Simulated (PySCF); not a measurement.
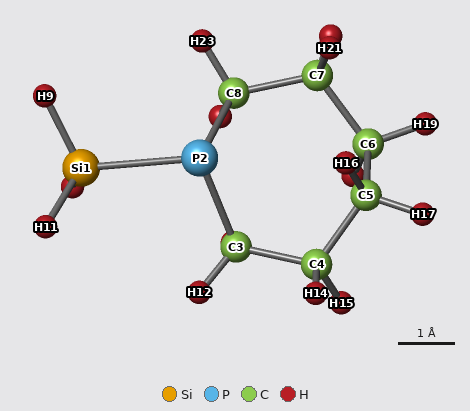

*The input geometry (ball-and-stick view, seen at a tilt; atoms are numbered from 1 in the order of the input).*

C₆H₁₅PSi: NMR shielding calculation

The run: NMR shielding calculation of C₆H₁₅PSi, SMILES [SiH3]P1CCCCCC1. Method and program: GIAO PBE0/pcSseg-1 NMR shielding, non-relativistic, gas phase (PySCF 2.14.0).

The geometry comes from this level: GFN2-xTB. Figures and captions count atoms from 1; the log counts them from 0 in places.

**Input file**
```
{"job": {"kind": "nmr", "xc": "PBE0", "basis": "pcSseg-1"}, "charge": 0, "multiplicity": 1}
Si     3.184208     0.115385     0.420966
P      1.016930     0.101972     0.970065
C      0.423442     1.365309    -0.267756
C     -1.043592     1.753952    -0.074364
C     -1.932892     0.597862     0.380447
C     -1.864426    -0.652658    -0.504455
C     -0.966867    -1.747963     0.074297
C      0.524254    -1.428869     0.024334
H      3.818456    -1.013680     1.100138
H      3.455195     0.000515    -1.017754
H      3.747656     1.378293     0.896050
H      1.051663     2.254840    -0.167734
H      0.582166     0.957316    -1.270547
H     -1.109856     2.541574     0.679649
H     -1.425906     2.164575    -1.013177
H     -1.643768     0.324662     1.399524
H     -2.961881     0.963160     0.420525
H     -1.521568    -0.386776    -1.506394
H     -2.869059    -1.069462    -0.608164
H     -1.134431    -2.672498    -0.487245
H     -1.260656    -1.933229     1.110446
H      0.846194    -1.326566    -1.017306
H      1.079986    -2.260730     0.468534
```

The first line tells a small driver script what to run in PySCF; the rest is the geometry in Å.

Hardware: 1 CPU thread, shared host.

Command:
```bash
OMP_NUM_THREADS=1 python <driver script> task.json out
```

**What the program printed**
```
coarse grid: 19064 points
cycle   1  E = -867.8144589120  dE =  6.621e-01  |g| = 4.180e-01  |ddm| = 4.240e+00
cycle   2  E = -867.7888453976  dE =  2.561e-02  |g| = 5.291e-01  |ddm| = 9.339e-01
cycle   3  E = -867.8624183769  dE = -7.357e-02  |g| = 5.651e-02  |ddm| = 5.959e-01
cycle   4  E = -867.8631965734  dE = -7.782e-04  |g| = 1.468e-02  |ddm| = 1.028e-01
cycle   5  E = -867.8632524977  dE = -5.592e-05  |g| = 5.182e-03  |ddm| = 2.507e-02
cycle   6  E = -867.8632587728  dE = -6.275e-06  |g| = 1.147e-03  |ddm| = 5.447e-03
final grid: 171680 points
cycle   7  E = -867.9142721071  dE = -7.686e-05  |g| = 9.640e-03  |ddm| = 4.514e-02
cycle   8  E = -867.9142572971  dE =  1.481e-05  |g| = 1.228e-02  |ddm| = 2.000e-02
cycle   9  E = -867.9142960302  dE = -3.873e-05  |g| = 1.115e-03  |ddm| = 1.251e-02
cycle  10  E = -867.9142963579  dE = -3.277e-07  |g| = 2.270e-04  |ddm| = 1.926e-03
cycle  11  E = -867.9142963702  dE = -1.231e-08  |g| = 8.627e-05  |ddm| = 3.755e-04
cycle  12  E = -867.9142963721  dE = -1.958e-09  |g| = 1.222e-05  |ddm| = 1.230e-04
cycle  13  E = -867.9142963722  dE = -4.457e-11  |g| = 2.914e-06  |ddm| = 1.697e-05
```

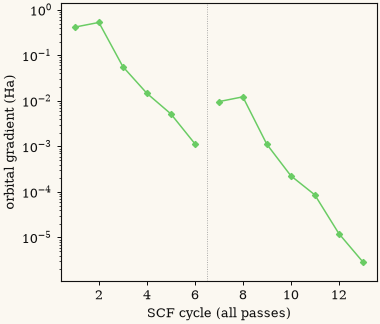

*Convergence of the self-consistent field: orbital gradient against the SCF cycle. The dotted line marks the change from a coarse to the final integration grid.*

The first 6 cycles use a coarse grid, the final grid takes over at cycle 7, and the field converges after 13 cycles in all.

```
converged SCF energy = -867.9142963722

GIAO shielding tensors (ppm)
atom      isotropic    diamagn.    paramagn.     s11        s22        s33       span
  0 Si     421.116     880.672    -459.555    374.909    410.388    478.051    103.143
  1 P      462.052     967.500    -505.448    389.948    467.524    528.684    138.736
  2 C      157.223     253.768     -96.545    142.459    154.522    174.687     32.228
  3 C      156.561     243.894     -87.333    147.824    158.905    162.954     15.129
  4 C      156.403     248.743     -92.340    146.351    152.195    170.663     24.312
  5 C      157.303     247.155     -89.852    147.145    158.869    165.895     18.750
  6 C      151.364     244.999     -93.635    146.042    152.360    155.691      9.649
  7 C      152.737     252.931    -100.193    143.443    155.627    159.141     15.698
  8 H       27.891      29.296      -1.405     24.055     25.562     34.057     10.002
  9 H       28.017      29.326      -1.309     24.587     26.337     33.128      8.541
 10 H       27.892      29.356      -1.464     24.117     25.456     34.103      9.986
 11 H       29.769      32.043      -2.274     23.154     29.911     36.241     13.087
 12 H       30.088      33.410      -3.322     25.816     29.822     34.627      8.812
 13 H       29.954      29.730       0.224     24.430     28.252     37.179     12.749
 14 H       29.924      29.739       0.185     24.686     27.904     37.181     12.495
 15 H       29.721      30.972      -1.250     26.992     29.379     32.793      5.800
 16 H       29.824      29.637       0.187     23.820     28.425     37.228     13.408
 17 H       30.705      31.510      -0.805     27.989     29.042     35.084      7.094
 18 H       29.806      29.706       0.100     23.515     28.470     37.434     13.919
 19 H       29.514      29.447       0.067     23.653     27.961     36.927     13.274
 20 H       30.287      30.178       0.108     26.199     28.362     36.298     10.100
 21 H       30.464      33.032      -2.568     25.130     30.591     35.670     10.540
 22 H       29.786      31.804      -2.019     23.616     29.296     36.445     12.830
```

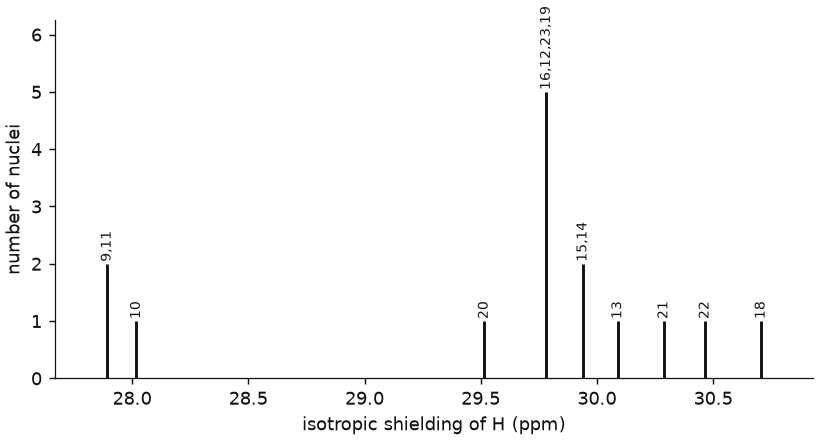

*Isotropic shieldings of the hydrogen nuclei in this fixed geometry, labelled by atom number; shielding grows to the right, so chemical shift grows to the left.*

The least shielded is H9 (27.9 ppm), the most shielded H18 (30.7 ppm).

**Key numbers**

- outcome: converged
- total energy: −867.914296 hartree
- HOMO: −6.53 eV
- LUMO: 0.47 eV
- dipole moment: 1.47 D
- isotropic shielding, Si: 421.1 ppm
- isotropic shielding, P: 462.1 ppm
- isotropic shielding, C: 151.4 to 157.3 ppm
- isotropic shielding, H: 27.9 to 30.7 ppm
- wall time: 84 s
- peak memory: 0.96 GiB

Hardware used: one thread of Arm Neoverse N1. The machine was shared with other jobs.
